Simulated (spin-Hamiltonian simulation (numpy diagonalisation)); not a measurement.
# Magnetic moment of Cr³⁺ against temperature and field

Computed from a spin Hamiltonian for Cr³⁺ in a powder, as isolated centres without exchange between them. Spin S = 3/2; g = 1.9860; D = −336 MHz. χ is taken as moment over field at 1 T.

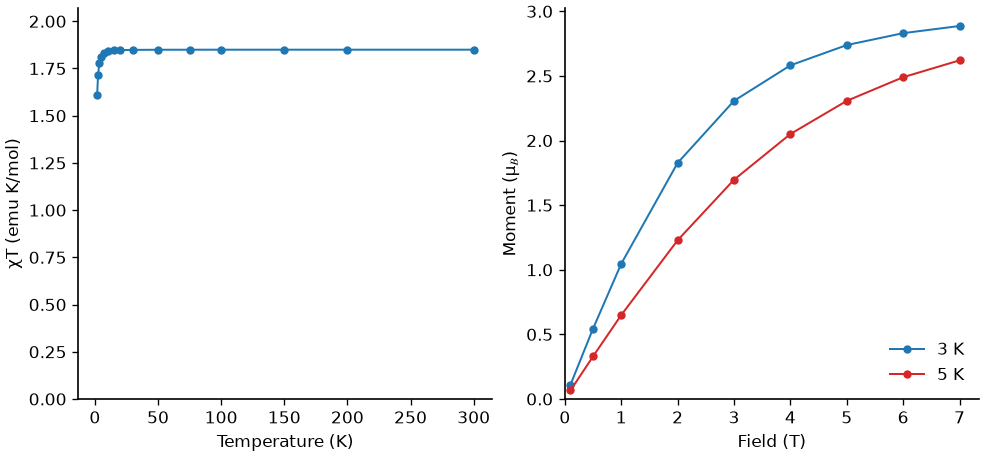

At 300 K χT is 1.850 emu K/mol, an effective moment of 3.85 μ_B. Free spins with S = 3/2 and these g values give the same: N_A μ_B² g² S(S + 1)/3k_B = 1.850. On cooling to 1.8 K it falls by 13 %. The field of 1 T used here begins to saturate the spins at such temperatures, which accounts for it. At 3 K and 7 T the moment is 2.89 μ_B, close to the saturation value g S = 2.98 μ_B.
